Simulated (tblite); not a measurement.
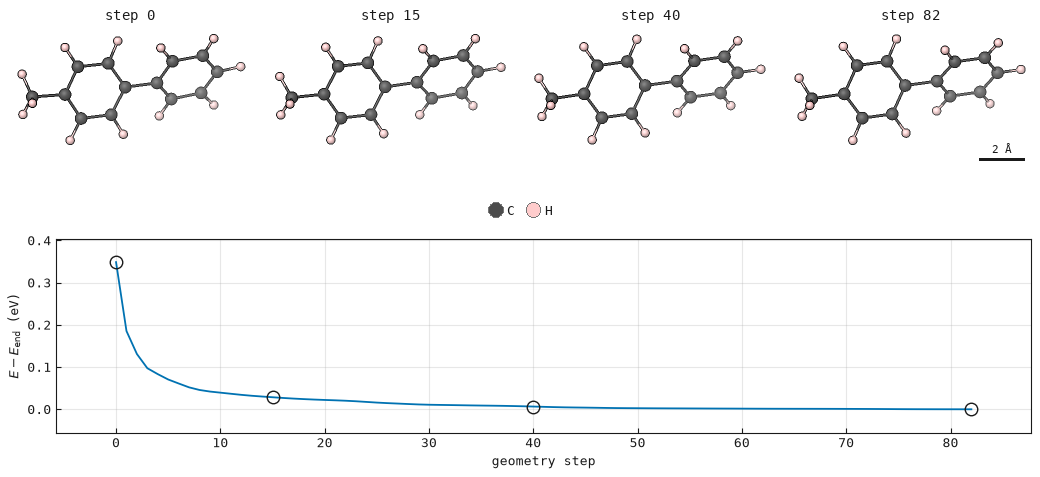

Frames of a relaxation of C13H12, marked on the history of the run. A ball-and-stick model, seen at a tilt.

The calculation used GFN2-xTB geometry optimisation, gas phase (tblite 0.8.0). 

### What happens along the run?

After 82 geometry steps the energy has fallen by 0.349 eV. The atom that moves furthest after the best rigid fit is an H atom (0.29 Å). Largest moves by element: H 0.29 Å, C 0.15 Å. Some distances before and after: C–H 1.116 → 1.081 Å, C–C 1.402 → 1.382 Å, C–C 1.371 → 1.390 Å, C–C 1.509 → 1.498 Å. Bond angles that change, for instance: H–C–H 114.9° → 109.0°, C–C–H 104.6° → 110.0°, C–C–H 125.1° → 120.2°. From step 0 to 15: an H atom moves most (0.14 Å), energy −0.320 eV. From step 15 to 40: an H atom moves most (0.15 Å), energy −0.022 eV. From step 40 to 82: an H atom moves most (0.14 Å), energy −0.006 eV.

| step | E − E(0), eV |
| --- | --- |
| 0 | 0.0000 |
| 1 | -0.1633 |
| 2 | -0.2177 |
| 3 | -0.2514 |
| 4 | -0.2654 |
| 5 | -0.2781 |
| 6 | -0.2876 |
| 7 | -0.2967 |
| 8 | -0.3029 |
| 9 | -0.3067 |
| 10 | -0.3093 |
| 14 | -0.3185 |
| 18 | -0.3246 |
| 21 | -0.3274 |
| 25 | -0.3328 |
| 29 | -0.3372 |
| 33 | -0.3391 |
| 37 | -0.3405 |
| 40 | -0.3422 |
| 44 | -0.3444 |
| 48 | -0.3458 |
| 52 | -0.3464 |
| 55 | -0.3467 |
| 59 | -0.3471 |
| 63 | -0.3474 |
| 67 | -0.3476 |
| 71 | -0.3478 |
| 74 | -0.3482 |
| 78 | -0.3486 |
| 82 | -0.3487 |

The GFN2-xTB geometry optimisation behind this (25 atoms in its input) needed 0.85 s (wall time) on 2 threads of Intel Xeon at 2.6 GHz, with a peak memory of 0.18 GiB. The host was shared, so the time is rough.
